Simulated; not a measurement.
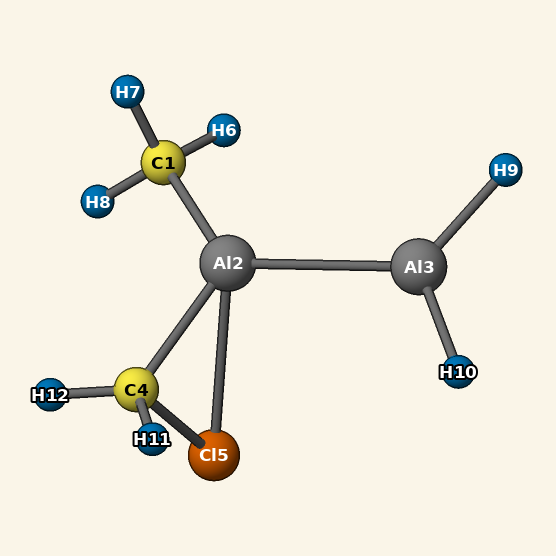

The questions are on Mulliken charges. The geometry was computed by an optimisation with PBE-D4/def2-SVP. No frequency run is at hand to confirm it as a minimum. Properties computed with RKS PBE-D4/def2-SVP.

List the Mulliken charges.

| atom | value (e) |
| --- | --- |
| C1 | −0.35 |
| Al2 | 0.37 |
| Al3 | 0.25 |
| C4 | −0.26 |
| Cl5 | −0.14 |
| H6 | 0.06 |
| H7 | 0.06 |
| H8 | 0.06 |
| H9 | −0.13 |
| H10 | −0.12 |
| H11 | 0.10 |
| H12 | 0.10 |

Mulliken values depend strongly on the basis set and can even reverse the polarity of a bond.

Run time: the run behind this (12 atoms in its input) needed 37 s of wall time on 4 threads of Arm Neoverse N1. The host was shared, so the time is rough. The program was a development build.
